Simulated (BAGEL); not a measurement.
# BH3 (SMILES B): RI-MP2/def2-TZVPPD (density fitting with qzvpp-jkfit)

What is the energy change on altering one bond length of BH3 at RI-MP2/def2-TZVPPD (density fitting with qzvpp-jkfit)? 

Program for the calculation: BAGEL 1.2.2.

6 further runs of the same task are left out: 6 set aside as unsound or not needed. Runs told in other sessions of the task aren't counted.

### Step 1. The molecule

BH3 has 4 atoms, charge 0, and is taken as a singlet. SMILES: `B`. The coordinates come from a PBE0-D4/def2-TZVP relaxation.

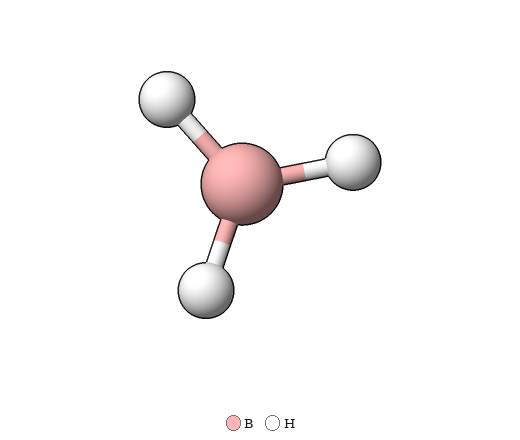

Viewed from a chosen angle; boron pink, hydrogen white.

### Step 2. The energy at RI-MP2/def2-TZVPPD (density fitting with qzvpp-jkfit)

File mp2.json:

```json
{ "bagel" : [

{
  "title" : "molecule",
  "basis" : "def2-tzvppd.json",
  "df_basis" : "qzvpp-jkfit",
  "angstrom" : true,
  "geometry" : [
    { "atom" : "B", "xyz" : [    0.013900,   -0.015100,   -0.005100 ] },
    { "atom" : "H", "xyz" : [    0.982200,    0.381700,    0.568800 ] },
    { "atom" : "H", "xyz" : [   -0.276200,   -1.171800,    0.043000 ] },
    { "atom" : "H", "xyz" : [   -0.664400,    0.744900,   -0.626900 ] }
  ]
},
{ "title" : "hf" },
{ "title" : "mp2", "ncore" : 1 }

]}
```

The basis set def2-TZVPPD is read from a file made from the Basis Set Exchange's data (not shown).

Launch:

```bash
$ BAGEL_NUM_THREADS=1 BAGEL mp2.json > mp2.out
```

Log:

```text
* using 1 threads per process

  ===============================================================
  ===============================================================

  *** Geometry ***

  { "atom" : "B", "xyz" : [      0.026267,     -0.028535,     -0.009638 ] },
  { "atom" : "H", "xyz" : [      1.856089,      0.721308,      1.074876 ] },
  { "atom" : "H", "xyz" : [     -0.521942,     -2.214381,      0.081258 ] },
  { "atom" : "H", "xyz" : [     -1.255534,      1.407657,     -1.184669 ] },

  Number of auxiliary basis functions:      129

  Since a DF basis is specified, we compute 2- and 3-index integrals:
    o Being stored without compression. Storage requirement is 0.008 GB

  Number of basis functions:       88
  Number of electrons      :        8

    * METHOD: MOLECULE                             0.05

  *** RHF ***

  === Nuclear Repulsion ===
     7.4188382348

      * DIIS with orbital gradients will be used.

  === RHF iteration (def2-tzvppd.json) ===
      0        -26.37638860          0.01190640           0.01
      1        -26.39895368          0.00296657           0.01
      2        -26.40064843          0.00022388           0.01
      3        -26.40065968          0.00004319           0.01
      4        -26.40066012          0.00000619           0.01
      5        -26.40066012          0.00000063           0.01
      6        -26.40066012          0.00000009           0.01
      7        -26.40066012          0.00000001           0.01
    * SCF iteration converged.

    * Permanent dipole moment:
           (   -0.000026,     0.000014,     0.000069) a.u.

    * METHOD: HF                                   0.11

  *** RHF ***

  === Nuclear Repulsion ===
     7.4188382348

      * DIIS with orbital gradients will be used.

  === RHF iteration (def2-tzvppd.json) ===
      0        -26.40066012          0.00000000           0.01
    * SCF iteration converged.

    * Permanent dipole moment:
           (   -0.000026,     0.000014,     0.000069) a.u.

  === DF-MP2 calculation ===

    * freezing 1 orbital
    * 3-index integral transformation done
    * assembly done

      MP2 correlation energy:   -0.1127028995      0.00

      MP2 total energy:        -26.5133630236

    * METHOD: MP2                                  0.03

  ===============================================================
```

Run time: 0.53 s. Hardware: 1 thread of Intel Xeon Platinum 8259CL at 2.50GHz (Skylake/Cascade Lake), shared host; peak memory 0.081 GiB.

### Step 3. The distorted shape at the same level

File input.json:

```json
{ "bagel" : [

{
  "title" : "molecule",
  "basis" : "def2-tzvppd.json",
  "df_basis" : "qzvpp-jkfit",
  "angstrom" : true,
  "geometry" : [
    { "atom" : "B", "xyz" : [       0.158940,       0.563211,      -0.029148 ] },
    { "atom" : "H", "xyz" : [       1.127240,       0.960011,       0.544752 ] },
    { "atom" : "H", "xyz" : [      -0.276200,      -1.171800,       0.043000 ] },
    { "atom" : "H", "xyz" : [      -0.519360,       1.323211,      -0.650948 ] }
  ]
},

{
  "title" : "hf"
},

{
  "title" : "mp2",
  "ncore" : 1
}

]}
```

The basis set def2-TZVPPD is read from a file made from the Basis Set Exchange's data (not shown).

Launch:

```bash
$ BAGEL_NUM_THREADS=1 BAGEL input.json > input.out
```

Log:

```text
* using 1 threads per process

  ===============================================================
  ===============================================================

  *** Geometry ***

  { "atom" : "B", "xyz" : [      0.300353,      1.064315,     -0.055082 ] },
  { "atom" : "H", "xyz" : [      2.130175,      1.814158,      1.029432 ] },
  { "atom" : "H", "xyz" : [     -0.521942,     -2.214381,      0.081258 ] },
  { "atom" : "H", "xyz" : [     -0.981448,      2.500506,     -1.230113 ] },

  Number of auxiliary basis functions:      129

  Since a DF basis is specified, we compute 2- and 3-index integrals:
    o Being stored without compression. Storage requirement is 0.008 GB

  Number of basis functions:       88
  Number of electrons      :        8

    * METHOD: MOLECULE                             0.06

  *** RHF ***

  === Nuclear Repulsion ===
     6.5748026544

      * DIIS with orbital gradients will be used.

  === RHF iteration (def2-tzvppd.json) ===
      0        -26.29923973          0.01031746           0.01
      1        -26.32437394          0.00298692           0.01
      2        -26.32672114          0.00029134           0.01
      3        -26.32674684          0.00006746           0.01
      4        -26.32674852          0.00000694           0.01
      5        -26.32674854          0.00000137           0.01
      6        -26.32674854          0.00000027           0.01
      7        -26.32674854          0.00000004           0.01
      8        -26.32674854          0.00000001           0.01
    * SCF iteration converged.

    * Permanent dipole moment:
           (   -0.113643,    -0.453065,     0.018886) a.u.

    * METHOD: HF                                   0.12

  *** RHF ***

  === Nuclear Repulsion ===
     6.5748026544

      * DIIS with orbital gradients will be used.

  === RHF iteration (def2-tzvppd.json) ===
      0        -26.32674854          0.00000000           0.01
    * SCF iteration converged.

    * Permanent dipole moment:
           (   -0.113643,    -0.453065,     0.018886) a.u.

  === DF-MP2 calculation ===

    * freezing 1 orbital
    * 3-index integral transformation done
    * assembly done

      MP2 correlation energy:   -0.1143658464      0.00

      MP2 total energy:        -26.4411143844

    * METHOD: MP2                                  0.03

  ===============================================================
```

Wall time 0.59 s (1 thread of Intel Xeon Platinum 8259CL at 2.50GHz (Skylake/Cascade Lake), shared host); peak memory 0.14 GiB.

### Step 4. Results

Level: RI-MP2/def2-TZVPPD (density fitting with qzvpp-jkfit), 1 core orbital frozen.

| quantity | value |
| --- | --- |
| first shape: total energy | -26.51336 Eh |
| first shape: correlation energy (1 core orbital frozen) | -112.7 mEh |
| distorted shape: total energy | -26.44111 Eh |
| distorted shape: correlation energy (1 core orbital frozen) | -114.4 mEh |
| energy change with the B1–H3 bond stretched from 1.193 to 1.790 Å | 1.966 eV |

**Reading.** One bond (distorted shape) is far stretched, which a spin-restricted single reference describes badly; perturbation theory on it can break down and give far too much correlation. With the B1–H3 bond stretched from 1.193 to 1.790 Å the energy rises by 1.97 eV (45 kcal/mol). The first shape isn't relaxed at this level, so the change isn't measured from a minimum. A restricted reference can't describe the breaking bond well at this length.
